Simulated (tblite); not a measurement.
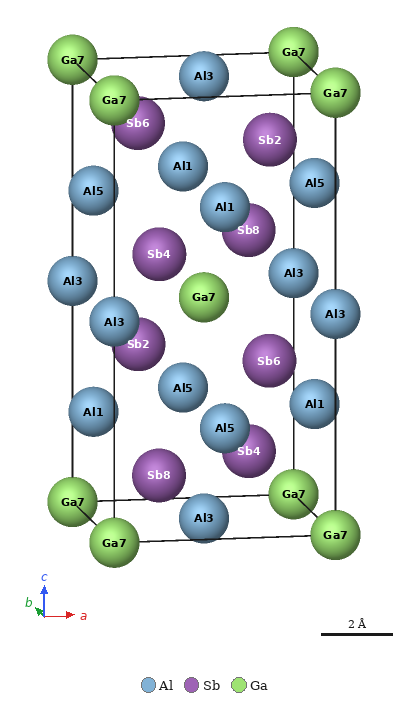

Fig. 1: The input geometry (spheres-only view of the cell 2 times as large as that of the calculation, set on its symmetry axes, seen slightly off an axis; atoms are numbered from 1 in the order of the input). An atom can appear more than once, as a periodic image.

**Run report: Al$_{3}$GaSb$_{4}$, single-point calculation**

- system: Al$_{3}$GaSb$_{4}$ (8 atoms in the cell)
- method: GFN2-xTB tight binding on a periodic cluster of cells at the zone centre (tblite 0.8.0)

The structure was built on a prototype by a generator; it need not be a known phase. The run did not end well. The geometry comes from this level: r2SCAN (a point of a series of volumes). It belongs to a series of runs on one base structure; here: volume +12%.

Input:
```python
import json
from ase import Atoms
from ase.build import make_supercell
from ase.units import Bohr, GPa, Hartree
from tblite.interface import Calculator

atoms = Atoms(['Al', 'Sb', 'Al', 'Sb', 'Al', 'Sb', 'Ga', 'Sb'],
              cell=[[-3.20239482, 3.20239482, 6.40455228], [3.20239482, -3.20239482, 6.40455228], [3.20239482, 3.20239482, -6.40455228]],
              scaled_positions=[[0.75, 0.25, 0.5], [0.124312657, 0.626212748, 0.0], [0.5, 0.5, 0.0], [0.875687343, 0.875687343, 0.501900091], [0.25, 0.75, 0.5], [0.626212748, 0.124312657, 0.0], [0.0, 0.0, 0.0], [0.373787252, 0.373787252, 0.498099909]],
              pbc=True)
cluster = make_supercell(atoms, [[0, 2, 2], [2, 0, 2], [1, 1, 0]])
calc = Calculator('GFN2-xTB', cluster.numbers, cluster.positions / Bohr, lattice=cluster.cell[:] / Bohr, periodic=cluster.pbc)
calc.set('temperature', 0.02 / Hartree)
calc.set('max-iter', 150)
res = calc.singlepoint()
levels = res.get('orbital-energies') * Hartree
nv = round(res.get('orbital-occupations').sum() / 2)
cells = len(cluster) // len(atoms)
out = {'energy_per_cell': res.get('energy') * Hartree / cells, 'homo': levels[nv - 1], 'lumo': levels[nv],
       'stress': (-res.get('virial') * Hartree / cluster.get_volume() / GPa).tolist(), 'charges': res.get('charges')[:len(atoms)].tolist(), 'electrons': 2 * nv / cells}
json.dump(out, open('results.json', 'w'))
for key, value in out.items():
    print(key, value)
```

Machine: 1 thread of Arm Neoverse V2, 24 GiB of memory available, shared host.

Run as:
```bash
python run.py
```

Output:
```
------------------------------------------------------------
  cycle        total energy    energy error   density error
------------------------------------------------------------
      1     -106.4205194737  -1.0669196E+02   2.9672015E-01
      2     -106.6344489160  -2.1392944E-01   3.2977067E-01
      3     -106.7643931657  -1.2994425E-01   3.2519978E-01
      4     -106.0924176560   6.7197551E-01   4.5890911E-01
      5     -105.9013842002   1.9103346E-01   1.6313961E-01
      6     -106.5617838743  -6.6039967E-01   1.4973013E-01
      7     -106.8925939213  -3.3081005E-01   1.3008616E-01
      8     -106.8338303209   5.8763600E-02   1.3279900E-01
      9     -106.6795558363   1.5427448E-01   1.1423907E-01
     10     -106.7789261144  -9.9370278E-02   1.0004581E-01
     11     -106.8046194165  -2.5693302E-02   9.7560002E-02
     12     -106.7844026704   2.0216746E-02   9.6388661E-02
     13     -106.7751257768   9.2768936E-03   9.5701030E-02
     14     -106.7774394630  -2.3136862E-03   8.6992399E-02
     15     -106.7723897827   5.0496803E-03   8.7497745E-02
     16     -106.7788364172  -6.4466345E-03   8.6267019E-02
     17     -106.7938552098  -1.5018793E-02   8.4227698E-02
     18     -106.7825106823   1.1344528E-02   8.4337961E-02
     19     -106.7827973852  -2.8670292E-04   8.4275700E-02
     20     -106.7794522016   3.3451836E-03   8.3046052E-02
     21     -106.7756998643   3.7523373E-03   8.3256361E-02
     22     -106.7720888723   3.6109920E-03   8.3126089E-02
     23     -106.7673410264   4.7478459E-03   8.3048483E-02
     24     -106.7710726882  -3.7316618E-03   8.3156320E-02
     25     -106.7701964630   8.7622527E-04   8.3125834E-02
     26     -106.7841489672  -1.3952504E-02   8.3689137E-02
     27     -106.7994538076  -1.5304840E-02   8.5017381E-02
     28     -106.8000022582  -5.4845056E-04   8.4885672E-02
     29     -106.8111309863  -1.1128728E-02   8.5208649E-02
     30     -106.8111627076  -3.1721351E-05   8.5184089E-02
     31     -106.8126124351  -1.4497275E-03   8.4979220E-02
     32     -106.8092316696   3.3807655E-03   8.5477008E-02
     33     -106.8089581320   2.7353756E-04   8.5818537E-02
     34     -106.8080783598   8.7977225E-04   8.6197914E-02
     35     -106.8059681167   2.1102431E-03   8.7286442E-02
     36     -106.8037623961   2.2057206E-03   8.7177792E-02
     37     -106.8058042893  -2.0418932E-03   8.7273182E-02
     38     -106.8037736708   2.0306185E-03   8.6952146E-02
     39     -106.7971420878   6.6315830E-03   8.6769214E-02
     40     -106.8017835989  -4.6415111E-03   8.4629046E-02
     41     -106.7778695191   2.3914080E-02   8.2882258E-02
     42     -106.7710415593   6.8279599E-03   8.3614289E-02
     43     -106.7862204624  -1.5178903E-02   7.8246012E-02
     44     -106.7881325332  -1.9120707E-03   7.6985251E-02
     45     -106.8011666304  -1.3034097E-02   7.3985533E-02
     46     -106.8179192726  -1.6752642E-02   7.0258545E-02
     47     -106.8486589825  -3.0739710E-02   6.5052735E-02
     48     -106.8605334841  -1.1874502E-02   6.2849528E-02
     49     -106.8359268773   2.4606607E-02   6.6832945E-02
     50     -106.8277619552   8.1649221E-03   6.7464324E-02
     51     -106.8258760418   1.8859134E-03   6.7797306E-02
     52     -106.8129691941   1.2906848E-02   6.6002696E-02
     53     -106.8132027793  -2.3358513E-04   6.0138817E-02
     54     -106.8533398824  -4.0137103E-02   6.3532309E-02
     55     -106.8878055001  -3.4465618E-02   5.7768794E-02
     56     -106.9024995343  -1.4694034E-02   5.9255331E-02
     57     -106.9321533996  -2.9653865E-02   3.2638206E-02
     58     -106.9318161090   3.3729051E-04   3.8792745E-02
     59     -106.9304332515   1.3828576E-03   4.0761840E-02
     60     -106.9299594908   4.7376070E-04   3.8743487E-02
     61     -106.9289604416   9.9904913E-04   3.9379027E-02
     62     -106.9342046347  -5.2441930E-03   3.8017279E-02
     63     -106.9392850082  -5.0803735E-03   3.0730671E-02
     64     -106.9346875329   4.5974753E-03   4.1963843E-02
     65     -106.9353801557  -6.9262281E-04   4.3881766E-02
     66     -106.9360608956  -6.8073986E-04   3.9922970E-02
     67     -106.9386990782  -2.6381827E-03   3.3348082E-02
     68     -106.9346439767   4.0551015E-03   4.5176154E-02
     69     -106.9326738608   1.9701159E-03   4.6296871E-02
     70     -106.9371270141  -4.4531533E-03   3.9394855E-02
     71     -106.9372628346  -1.3582056E-04   4.4084759E-02
     72     -106.9381320855  -8.6925085E-04   3.7934498E-02
     73     -106.9404871400  -2.3550545E-03   4.2777489E-02
     74     -106.9431702159  -2.6830759E-03   4.8173773E-02
     75     -106.9435404720  -3.7025604E-04   5.2468185E-02
     76     -106.9454250404  -1.8845684E-03   4.6537768E-02
     77     -106.9481405369  -2.7154965E-03   4.6146606E-02
     78     -106.9484533601  -3.1282315E-04   5.2031161E-02
     79     -106.9483188705   1.3448958E-04   5.2921863E-02
     80     -106.9529406006  -4.6217302E-03   2.7525142E-02
     81     -106.9543228125  -1.3822118E-03   1.7069282E-02
     82     -106.9541783568   1.4445562E-04   2.0700811E-02
     83     -106.9542370706  -5.8713785E-05   1.9625999E-02
     84     -106.9546475428  -4.1047220E-04   1.3653546E-02
     85     -106.9546665126  -1.8969736E-05   1.3264852E-02
     86     -106.9546845611  -1.8048580E-05   1.2630090E-02
     87     -106.9545921461   9.2414998E-05   1.5116686E-02
     88     -106.9547520699  -1.5992376E-04   1.0310634E-02
     89     -106.9549001485  -1.4807857E-04   3.1791535E-03
     90     -106.9549012080  -1.0595670E-06   5.0601397E-03
     91     -106.9549153706  -1.4162568E-05   3.4831735E-03
     92     -106.9549073548   8.0158323E-06   5.3417405E-03
     93     -106.9548899155   1.7439240E-05   7.5674438E-03
     94     -106.9549264204  -3.6504907E-05   5.6128914E-03
     95     -106.9549372249  -1.0804478E-05   4.8470395E-03
     96     -106.9549393270  -2.1021188E-06   4.6054097E-03
     97     -106.9549574630  -1.8136009E-05   2.2298240E-03
     98     -106.9549551159   2.3471454E-06   2.9420468E-03
     99     -106.9549416633   1.3452571E-05   4.7809512E-03
    100     -106.9549423641  -7.0082196E-07   4.6169232E-03
    101     -106.9549388123   3.5517973E-06   4.9713744E-03
    102     -106.9549384740   3.3833092E-07   5.0842416E-03
    103     -106.9549518097  -1.3335667E-05   3.4275937E-03
    104     -106.9549518667  -5.7024579E-08   3.4314830E-03
    105     -106.9549535274  -1.6606711E-06   3.0474930E-03
    106     -106.9549568154  -3.2879735E-06   2.0754906E-03
    107     -106.9549533950   3.4203061E-06   3.0973087E-03
    108     -106.9549545974  -1.2023924E-06   2.9039114E-03
    109     -106.9549524342   2.1632235E-06   3.2418728E-03
    110     -106.9549482415   4.1926886E-06   3.7028220E-03
    111     -106.9549549897  -6.7481956E-06   2.6038060E-03
    112     -106.9549571846  -2.1948935E-06   2.2189262E-03
    113     -106.9549584320  -1.2474290E-06   1.8554896E-03
    114     -106.9549580580   3.7401701E-07   2.1048603E-03
    115     -106.9549573689   6.8917423E-07   1.9641616E-03
    116     -106.9549589716  -1.6027901E-06   1.4880730E-03
    117     -106.9549590055  -3.3877598E-08   1.4455027E-03
    118     -106.9549600394  -1.0338807E-06   9.8889887E-04
    119     -106.9549607274  -6.8802311E-07   6.9683065E-04
    120     -106.9549602134   5.1400352E-07   1.0238568E-03
    121     -106.9549601113   1.0214957E-07   1.0389512E-03
    122     -106.9549598915   2.1972313E-07   1.1552608E-03
    123     -106.9549592515   6.4004814E-07   1.3018193E-03
    124     -106.9549603788  -1.1273365E-06   7.5270711E-04
    125     -106.9549603442   3.4610750E-08   7.9991165E-04
    126     -106.9549606860  -3.4180654E-07   5.1377160E-04
    127     -106.9549606835   2.5175524E-09   5.6281056E-04
    128     -106.9549604954   1.8812334E-07   7.1853642E-04
    129     -106.9549605304  -3.4983756E-08   6.2156943E-04
    130     -106.9549606517  -1.2130039E-07   5.0647668E-04
    131     -106.9549607577  -1.0605726E-07   3.3076728E-04
    132     -106.9549608416  -8.3890725E-08   3.0481865E-04
    133     -106.9549607470   9.4594938E-08   4.8182832E-04
    134     -106.9549607562  -9.1304599E-09   4.4017570E-04
    135     -106.9549605798   1.7637920E-07   6.1063943E-04
    136     -106.9549606616  -8.1821682E-08   5.2292617E-04
    137     -106.9549607698  -1.0818707E-07   4.4076264E-04
    138     -106.9549598506   9.1917927E-07   1.0837374E-03
    139     -106.9549597396   1.1104139E-07   1.1469914E-03
    140     -106.9549590173   7.2225239E-07   1.4082445E-03
    141     -106.9549601372  -1.1199179E-06   9.6575418E-04
    142     -106.9549601952  -5.7964641E-08   9.3597826E-04
    143     -106.9549602495  -5.4346032E-08   9.0691982E-04
    144     -106.9549598122   4.3735882E-07   1.1211459E-03
    145     -106.9549604277  -6.1553307E-07   8.2205221E-04
    146     -106.9549606089  -1.8117640E-07   6.9769429E-04
    147     -106.9549606191  -1.0165849E-08   6.9247215E-04
    148     -106.9549607241  -1.0506781E-07   6.1114031E-04
    149     -106.9549606801   4.4044157E-08   6.1752279E-04
    150     -106.9549606892  -9.1635997E-09   6.1009040E-04
------------------------------------------------------------

 total:                                  16.162 sec
tblite.exceptions.TBLiteRuntimeError: SCF not converged in 150 cycles
```

What the run reported:

- outcome: not converged
- space group (tolerance 0.01 Å): I-42m (121)
- wall time: 17 s
- peak memory: 0.14 GiB

What went wrong:

The run did not converge. Its last values are not results.
